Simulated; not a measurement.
Ni: band-structure calculation

System: Ni (2 atoms in the cell).
Method: DFT, PBE, PAW with the program's default frozen-core files, scalar-relativistic, no spin polarisation.

It belongs to a series of runs on one base structure; here: volume scaled by 0.45, PAW files. Figures and captions count atoms from 1; the log counts them from 0 in places.

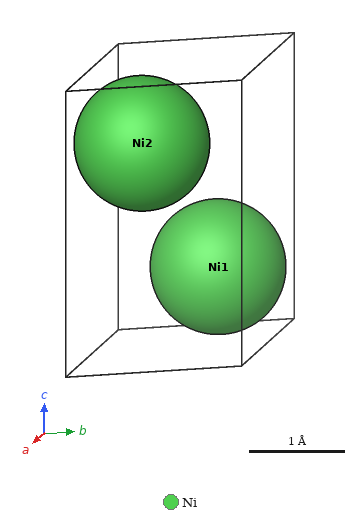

Fig. 1: The structure as given in the input (spheres-only view of the cell of the calculation, seen slightly off an axis; atoms are numbered from 1 in the order of the input).

Input file
```yaml
crystal:
  lattice:
    - [1.899594568, 0.0, 0.0]
    - [-0.949797284, 1.6450971528, 0.0]
    - [0.0, 0.0, 3.1301204924]
  atoms:
    - { symbol: Ni, position: [0.3333333333, 0.6666666667, 0.25] }
    - { symbol: Ni, position: [0.6666666667, 0.3333333333, 0.75] }
kpoints:
  mp_grid: { grid: [17, 17, 10] }
  band_path:
    path:
      - [0.0, 0.0, 0.0]
      - [0.5, 0.0, 0.0]
      - [0.3333333333, 0.3333333333, 0.0]
      - [0.0, 0.0, 0.0]
      - [0.0, 0.0, 0.5]
      - [0.5, 0.0, 0.5]
      - [0.3333333333, 0.3333333333, 0.5]
      - [0.0, 0.0, 0.5]
      - [0.5, 0.0, 0.5]
    npoints: 8
scf:
  occupations: { method: fermi_dirac, width: 0.05 }
hamiltonian:
  xc: pbe
  pseudopotentials: { kind: paw }
output:
  forces: true
  stress: true
  eigenvalues: true
  populations: true
  dos: { projected: true, de: 0.2, e_range: [-14, 8] }
  write_density: true
  write_potential: true
  elf: true
  volumetric_format: npy
```

Run on 1 thread of Intel Xeon (Sapphire Rapids), 64 GiB of memory available, shared host.

Command:
```bash
dft run input.yaml --threads 1 --pin off --max-ram 2048MiB --backend cpu --events-out ev --progress --plain --runs-dir out
```

The program's output
```
Engine: dft, x86_64-unknown-linux-gnu
Pseudopotentials: kind: paw
Pseudopotential: Ni, paw, valence charge 18, recommended cutoff 420 eV (normal), Ni.paw
Functional definition: PBE
  parameter kappa = 0.804
  parameter beta = 0.06672455060314922
  exchange = pbe_x(kappa = kappa, mu = beta*pi^2/3)
  correlation = pbe_c(beta = beta)
Crystal: 2 atoms, lattice volume = 9.782 Å³
Basis set: ecut = 420 eV, 197 PW (Γ), exchange–correlation on 30×30×48 points (8 copies of the dense FFT grid, shifted against one another)
Bands: 22, of which v1, the nominal top of the filled ones, is band 18 counted from 1 (17 counted from 0)
Symmetry: 24 space group operations
Space group: P63/mmc (ITA 194), of the structure as read, at distance tolerance 2.1e-5 Å
k-points: 198 of 2890
Non-local potential: Ni, projectors of the file, l = 0: 3, l = 1: 2, l = 2: 3, l = 3: 1
PAW form: soft (Blöchl's): semilocal exchange-correlation on the pseudo side does not see the compensation charge
PAW one-centre angular grid: Ni, 590 points (default); XC on 64 Gauss nodes
Initial density: superposition of atomic densities (neutral atoms: chi_scale 0, normalization atom), corrected by the library's trained network
Initial wavefunctions: pseudopotential atomic-orbital guess
Functional: x = pbe(κ = 0.804, μ = 0.2195149727645171), c = pbe(β = 0.06672455060314922)
SCF iter   1: F=—  HF=-13446.586448 eV  |F-HF|=—  |Δ(HF+E_count)|=         —  Δρ=7.20e0  dr2=2.19e3  ethr=1.77e-3  ⟨swp⟩=15.6  Hψ=43029  notcnv=0  defer=1
preconditioner: auto → none  [insulator: Δε(μ)=55.947 eV  Ē_g=92.823 eV  σ=0.050 eV  W_gap=1.00  n_scr=2 (ndim 8)  ℏωp=58.2 eV  f_vac=0.216  D(μ)=0.00/eV (n_scr^D=0)  ε∞_Penn≈1.4]
SCF iter   2: F=—  HF=-11859.348988 eV  |F-HF|=—  |Δ(HF+E_count)|=    1.59e3  Δρ=3.15e0  dr2=4.02e2  ethr=1.77e-3  ⟨swp⟩=17.2  Hψ=27656  notcnv=0  defer=258
SCF iter   3: F=—  HF=-11672.163988 eV  |F-HF|=—  |Δ(HF+E_count)|=    1.87e2  Δρ=1.61e0  dr2=1.08e2  ethr=1.77e-3  ⟨swp⟩=11.3  Hψ=26344  notcnv=0  defer=71
SCF iter   4: F=—  HF=-11716.193598 eV  |F-HF|=—  |Δ(HF+E_count)|=    4.40e1  Δρ=1.89e0  dr2=1.52e2  ethr=1.77e-3  ⟨swp⟩=10.5  Hψ=23020  notcnv=0  defer=145
SCF iter   5: F=—  HF=-11661.087798 eV  |F-HF|=—  |Δ(HF+E_count)|=    5.51e1  Δρ=1.38e-1  dr2=8.62e-1  ethr=1.77e-3  ⟨swp⟩=9.6  Hψ=20701  notcnv=0  defer=84
SCF iter   6: F=—  HF=-11660.877477 eV  |F-HF|=—  |Δ(HF+E_count)|=   2.10e-1  Δρ=1.13e-1  dr2=6.09e-1  ethr=1.77e-3  ⟨swp⟩=3.5  Hψ=7115  notcnv=0  defer=13
SCF iter   7: F=—  HF=-11660.766792 eV  |F-HF|=—  |Δ(HF+E_count)|=   1.11e-1  Δρ=9.12e-2  dr2=3.75e-1  ethr=1.69e-3  ⟨swp⟩=2.3  Hψ=6698  notcnv=0  defer=5
SCF iter   8: F=—  HF=-11660.697042 eV  |F-HF|=—  |Δ(HF+E_count)|=   6.97e-2  Δρ=2.35e-2  dr2=2.39e-2  ethr=1.04e-3  ⟨swp⟩=2.7  Hψ=5315  notcnv=0  defer=6
SCF iter   9: F=—  HF=-11660.693197 eV  |F-HF|=—  |Δ(HF+E_count)|=   3.85e-3  Δρ=3.75e-3  dr2=5.76e-4  ethr=6.65e-5  ⟨swp⟩=5.1  Hψ=9195  notcnv=0  defer=14
SCF iter  10: F=—  HF=-11660.693179 eV  |F-HF|=—  |Δ(HF+E_count)|=   1.74e-5  Δρ=4.75e-4  dr2=8.97e-6  ethr=1.60e-6  ⟨swp⟩=3.3  Hψ=8180  notcnv=0  defer=1
SCF iter  11: F=—  HF=-11660.693188 eV  |F-HF|=—  |Δ(HF+E_count)|=   9.07e-6  Δρ=6.35e-5  dr2=1.56e-7  ethr=2.49e-8  ⟨swp⟩=3.9  Hψ=9789  notcnv=1  defer=1
SCF iter  12: F=-11660.693189 eV  HF=-11660.693189 eV  |F-HF|=6.73e-11  |Δ(HF+E_count)|=   3.73e-7  Δρ=2.57e-6  dr2=2.61e-10  ethr=2.78e-10  ⟨swp⟩=22.2  Hψ=60893  notcnv=0
SCF 1 converged in 12 iterations: F = -11660.693189 eV  dr2 = 2.61e-10
  Residual-converged pass: ⟨swp⟩=1.1  Hψ=5174  notcnv=0  max |occ|·‖R‖ = 7.0e-9 eV (tolerance 1.0e-8 eV)  dr2=2.61e-10  dr2_onsite=7.16e-10  max |Δocc| = 2.5e-10
  greatest PAW one-centre occupation: 1.006 electrons in one spin orbital (limit 2), on the Ni atom at site 1 (counted from 0), in its partial waves of l = 1
```

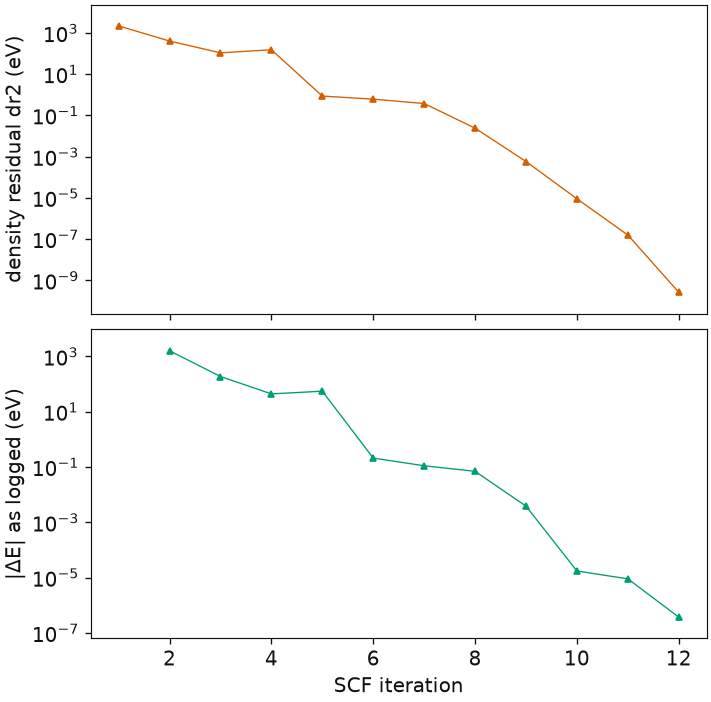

Fig. 2: Convergence of the self-consistent field: density residual dr2 and size of the energy change against the SCF iteration. The residual falls almost steadily, with no more than small rises.

```
NSCF: frozen V_eff on 65 k-points
SCF converged after 12 iterations
Free energy (F): -11660.693189 eV
Harris-Foulkes:  -11660.693189 eV  (|F-HF|=6.73e-11)
Internal energy: -11660.667956 eV  (E = F + TS)
E sigma→0 (E₀):  -11660.680573 eV
Entropy (-TS):   -0.025232 eV (-12.616 meV/atom)
Fermi energy:    46.022112 eV
--- Per-component energies (eV) ---
  E_band       = 319.093010
  E_kinetic    = 625.270520
  E_local      = -4095.304412  (includes V_loc(G=0)·N_el)
  E_nonlocal   = 1315.348477
  E_hartree    = 1895.631112
  E_xc         = -187.717904
  E_vxc        = -243.245358  (∫ρ·V_xc dr)
  E_paw        = -3275.707338  (= ΣΔE_a)
  E_vpaw       = -1074.238553  (= ΣTr[D̂ρ^β])
  E_aug_tail   = 0.001458  (compensation charges beyond the density's cutoff)
  E_ewald      = -7938.189869
  E_smearing   = -0.025232  (= −TS)
  E_closure    = 0.000000  (closes the sum)
  Σ components = -11660.693189   (vs F -11660.693189, Δ=0.00e0)
--- Forces (eV/Å), atoms counted from 1 ---
  atom   1  Ni    -0.00000000     0.00000000     0.00000000
  atom   2  Ni     0.00000000    -0.00000000     0.00000000
  max |Σ_I F_I| component: 0.00e0 eV/Å
--- Stress (GPa, compression-positive) ---
     1048.454242      -0.000000       0.000000
       -0.000000    1048.454242       0.000000
        0.000000       0.000000    1048.436304
  P = ⅓ Tr σ = 1048.4483 GPa (10484.483 kbar)
--- Band table (eV; the first three rows and the last of 198) ---
  k-point 0: bands = ["-60.4232", "-59.6594", "-22.0228", "-19.3870", "-19.3870", "-19.0423", "-19.0423", "-18.9915", "30.7321", "34.1508", "39.7486", "39.9856", "39.9856", "40.9560", "40.9560", "42.3488", "42.3488", "44.9742", "45.4771", "45.4771", "60.9935", "73.8646"]
  k-point 1: bands = ["-60.4051", "-59.6790", "-21.9521", "-19.3786", "-19.3786", "-19.0692", "-19.0506", "-19.0506", "30.9223", "34.2050", "39.6721", "39.9255", "39.9255", "40.8772", "40.8772", "42.5166", "42.5166", "44.4618", "45.4674", "45.4674", "61.6494", "73.5813"]
  k-point 2: bands = ["-60.3530", "-59.7354", "-21.7461", "-19.3542", "-19.3542", "-19.2955", "-19.0753", "-19.0753", "31.4713", "34.3459", "39.4660", "39.8093", "39.8093", "40.6673", "40.6673", "42.9439", "42.9439", "43.1748", "45.4158", "45.4158", "63.3645", "72.9776"]
  k-point 197: bands = ["-59.4388", "-59.4388", "-21.4626", "-21.4626", "-20.8322", "-20.8322", "-19.5150", "-19.5150", "36.2815", "36.2815", "37.1861", "37.1861", "39.5123", "39.5123", "42.0934", "42.0934", "45.6907", "45.6907", "57.2875", "57.2875", "60.6751", "60.6751"]
--- Löwdin populations: 2 sites ---
  site symbol       q [e]
     0     Ni     17.8302
     1     Ni     17.8302
  spilling = 0.009431 (of n_electrons = 36.000000)
```

File dos.tsv
```
# E-E_F[eV]	g_bin_mean(E)[states/eV]	N(E)
# format = dft-dos/2
# fermi_ev = 46.022112
# fermi_mp_grid = 17 17 10
# fermi_mp_shift = 0 0 0
# tetrahedron_fermi_ev = 46.009293
# g_bin_mean(E): the states in a bin one row spacing wide, centred on E, divided by that spacing. States that the method places at a single energy (under output.dos.method: tetrahedron, those of a tetrahedron whose four corners have one energy) are counted whole in the row whose bin holds that energy (on the edge of two bins, in the lower row). The sum of g_bin_mean over a run of rows, times the row spacing, is the number of states from half a spacing under the first of them to half a spacing over the last (a plain sum, not the trapezoid rule).
-14.000000	6.269172e-2	1.604697e1
-13.800000	7.080130e-2	1.606029e1
-13.600000	7.889305e-2	1.607529e1
-13.400000	8.665985e-2	1.609183e1
-13.200000	9.505897e-2	1.610998e1
-13.000000	1.053268e-1	1.612997e1
-12.800000	1.169055e-1	1.615217e1
-12.600000	1.446557e-1	1.617678e1
-12.400000	3.883459e-1	1.622545e1
-12.200000	6.600297e-1	1.632760e1
-12.000000	9.084066e-1	1.648984e1
-11.800000	1.284482e0	1.669995e1
-11.600000	1.764364e0	1.700988e1
-11.400000	1.803722e0	1.737178e1
-11.200000	1.964510e0	1.775661e1
-11.000000	1.830874e0	1.813432e1
-10.800000	1.706165e0	1.849412e1
-10.600000	1.434085e0	1.880017e1
-10.400000	1.440068e0	1.908679e1
-10.200000	1.309736e0	1.936255e1
-10.000000	1.288007e0	1.961869e1
-9.800000	1.225225e0	1.988505e1
-9.600000	1.057800e0	2.009322e1
-9.400000	1.583042e0	2.033231e1
-9.200000	2.411227e0	2.079436e1
-9.000000	1.759693e0	2.117897e1
-8.800000	1.385820e0	2.150306e1
-8.600000	1.336722e0	2.176465e1
-8.400000	1.627747e0	2.205274e1
-8.200000	1.711794e0	2.240063e1
-8.000000	1.610381e0	2.273481e1
-7.800000	1.565536e0	2.304709e1
-7.600000	1.142493e0	2.333797e1
-7.400000	6.930123e-1	2.350898e1
-7.200000	5.795707e-1	2.362881e1
-7.000000	9.758402e-1	2.376842e1
-6.800000	1.861145e0	2.405079e1
-6.600000	1.988963e0	2.445779e1
-6.400000	2.048753e0	2.484849e1
-6.200000	1.842023e0	2.524907e1
-6.000000	1.986835e0	2.563184e1
-5.800000	1.857349e0	2.601229e1
-5.600000	1.769370e0	2.637979e1
-5.400000	2.016980e0	2.674943e1
-5.200000	1.874321e0	2.714819e1
-5.000000	1.989525e0	2.751089e1
-4.800000	2.376624e0	2.796156e1
-4.600000	2.358350e0	2.843658e1
-4.400000	2.018497e0	2.889177e1
-4.200000	1.788825e0	2.926456e1
-4.000000	1.475658e0	2.958831e1
-3.800000	1.395803e0	2.987738e1
-3.600000	1.353054e0	3.014981e1
-3.400000	1.310777e0	3.041555e1
-3.200000	1.292157e0	3.067419e1
-3.000000	1.288046e0	3.093420e1
-2.800000	1.229635e0	3.118466e1
-2.600000	1.247652e0	3.143158e1
-2.400000	1.243472e0	3.168235e1
-2.200000	1.199476e0	3.192671e1
-2.000000	1.175795e0	3.216323e1
-1.800000	1.196250e0	3.239950e1
-1.600000	1.350335e0	3.264665e1
-1.400000	1.347348e0	3.291947e1
-1.200000	1.597325e0	3.322193e1
-1.000000	1.831813e0	3.355194e1
-0.800000	2.024262e0	3.394074e1
-0.600000	2.374902e0	3.437800e1
-0.400000	2.603758e0	3.488295e1
-0.200000	2.915474e0	3.543426e1
0.000000	2.977337e0	3.603895e1
0.200000	2.127015e0	3.655344e1
0.400000	6.894062e-1	3.685569e1
0.600000	3.123086e-1	3.691891e1
0.800000	3.129090e-1	3.698145e1
1.000000	3.115040e-1	3.704395e1
1.200000	3.046904e-1	3.710579e1
1.400000	2.955273e-1	3.716568e1
1.600000	2.935210e-1	3.722432e1
1.800000	3.004157e-1	3.728373e1
2.000000	3.044777e-1	3.734421e1
2.200000	3.088608e-1	3.740554e1
2.400000	3.123709e-1	3.746771e1
2.600000	3.148567e-1	3.753043e1
2.800000	3.170881e-1	3.759367e1
3.000000	3.185368e-1	3.765719e1
3.200000	3.191021e-1	3.772103e1
3.400000	3.199741e-1	3.778484e1
3.600000	3.195753e-1	3.784902e1
3.800000	3.100907e-1	3.791209e1
4.000000	3.014496e-1	3.797319e1
4.200000	2.970479e-1	3.803286e1
4.400000	2.973180e-1	3.809235e1
4.600000	2.896143e-1	3.815145e1
4.800000	2.800394e-1	3.820794e1
5.000000	2.799536e-1	3.826397e1
5.200000	2.772232e-1	3.831976e1
5.400000	2.734249e-1	3.837482e1
5.600000	2.698066e-1	3.842915e1
5.800000	2.654671e-1	3.848269e1
6.000000	2.608896e-1	3.853533e1
6.200000	2.571666e-1	3.858708e1
6.400000	2.549887e-1	3.863828e1
6.600000	2.540595e-1	3.868913e1
6.800000	2.546858e-1	3.873999e1
7.000000	2.529890e-1	3.879092e1
7.200000	2.491521e-1	3.884104e1
7.400000	2.465171e-1	3.889064e1
7.600000	2.433441e-1	3.893963e1
7.800000	2.414273e-1	3.898800e1
8.000000	2.415447e-1	3.903633e1
```

File populations.tsv
```
# site	symbol	l	j	q
# orbitals = lowdin
# n_electrons = 36.000000
# spilling = 0.009431
0	Ni	0_3S	-	1.971047
0	Ni	0_4S	-	0.797662
0	Ni	1_3P	-	5.989872
0	Ni	2_3D	-	9.071658
1	Ni	0_3S	-	1.971047
1	Ni	0_4S	-	0.797662
1	Ni	1_3P	-	5.989872
1	Ni	2_3D	-	9.071658
```

File rho_z.tsv
```
# z_ang	rho[e/angstrom^3]
# format = dft-planar-average/11
# lattice	1.899594568	0.000000000	0.000000000
# lattice	-0.949797284	1.645097153	0.000000000
# lattice	0.000000000	0.000000000	3.130120492
# sites	2
# site	28	0.000000000	1.096731435	0.782530123
# site	28	0.949797284	0.548365718	2.347590369
0.000000	9.861515e-1
0.130422	1.147134e0
0.260843	1.714122e0
0.391265	2.922291e0
0.521687	4.875055e0
0.652108	6.971622e0
0.782530	7.917587e0
0.912952	6.971622e0
1.043373	4.875055e0
1.173795	2.922291e0
1.304217	1.714122e0
1.434639	1.147134e0
1.565060	9.861515e-1
1.695482	1.147134e0
1.825904	1.714122e0
1.956325	2.922291e0
2.086747	4.875055e0
2.217169	6.971622e0
2.347590	7.917587e0
2.478012	6.971622e0
2.608434	4.875055e0
2.738855	2.922291e0
2.869277	1.714122e0
2.999699	1.147134e0
```

File v_z.tsv
```
# z_ang	v_es[eV]	v_tot[eV]
# format = dft-planar-average/11
# xc	pbe
# density_cutoff_ev	1680
# datasets	Ni=:simpson_from_first_knot:soft
# lattice	1.899594568	0.000000000	0.000000000
# lattice	-0.949797284	1.645097153	0.000000000
# lattice	0.000000000	0.000000000	3.130120492
# sites	2
# site	28	0.000000000	1.096731435	0.782530123
# site	28	0.949797284	0.548365718	2.347590369
0.000000	2.991874e1	1.447298e1
0.130422	2.778727e1	1.209124e1
0.260843	2.255101e1	6.212222e0
0.391265	1.648415e1	-6.725892e-1
0.521687	1.118082e1	-6.762415e0
0.652108	7.612270e0	-1.089841e1
0.782530	6.358273e0	-1.235885e1
0.912952	7.612270e0	-1.089841e1
1.043373	1.118082e1	-6.762415e0
1.173795	1.648415e1	-6.725892e-1
1.304217	2.255101e1	6.212222e0
1.434639	2.778727e1	1.209124e1
1.565060	2.991874e1	1.447298e1
1.695482	2.778727e1	1.209124e1
1.825904	2.255101e1	6.212222e0
1.956325	1.648415e1	-6.725892e-1
2.086747	1.118082e1	-6.762415e0
2.217169	7.612270e0	-1.089841e1
2.347590	6.358273e0	-1.235885e1
2.478012	7.612270e0	-1.089841e1
2.608434	1.118082e1	-6.762415e0
2.738855	1.648415e1	-6.725892e-1
2.869277	2.255101e1	6.212222e0
2.999699	2.778727e1	1.209124e1
```

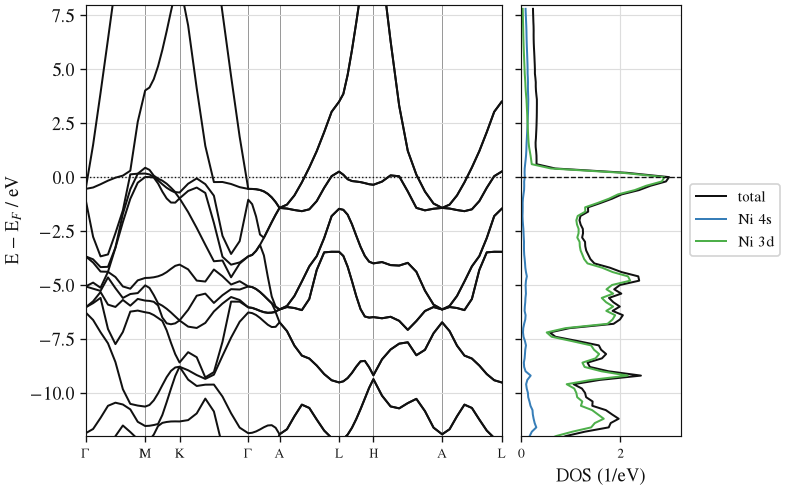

Fig. 3: Band structure along Γ–M–K–Γ–A–L–H–A–L and density of states (projected on Löwdin-orthogonalised atomic shells), with energies from the Fermi level. Bands cross the Fermi level: a metal at this level of theory.

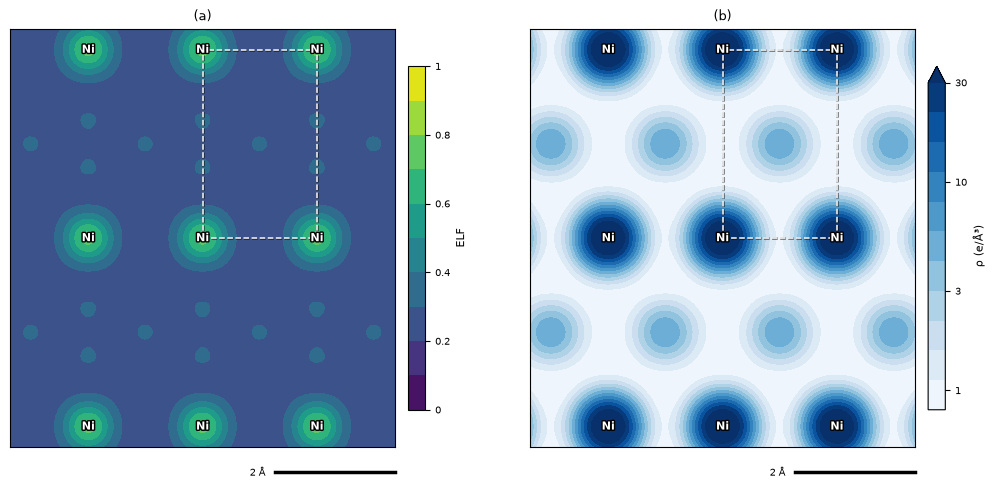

Fig. 4: (a) ELF; (b) valence charge density (pseudo) on the (100) plane of the conventional cell. The section cuts through Ni sites. Ni–Ni (1.90 Å): ρ at the midpoint is about 1.1 e/Å³; the ELF is about 0.25 at the midpoint (no shared electron pair). Away from the nuclei the density in this plane falls to 0.81 e/Å³ at its lowest. The strong features right at Ni lie inside the PAW spheres (semicore, d or f shells) and say nothing about bonding. The fields are those of the smooth PAW valence density.

Key numbers

| quantity | value |
| --- | --- |
| outcome | converged |
| space group (tolerance 0.01 Å) | P6₃/mmc (194) |
| electrons treated | 36 |
| free energy | −11660.6932 eV |
| Fermi energy | 46.022 eV |
| pressure | 1048.45 GPa |
| electronic character | metal |
| largest force (length of the vector) | under 0.001 eV/Å |
| wall time | 6.3 s |
| peak memory | 0.39 GiB |

The run has no spin polarisation, so a magnetic state may lie lower. The cell is under a pressure of 1048 GPa at this level, so it is not at its equilibrium volume.
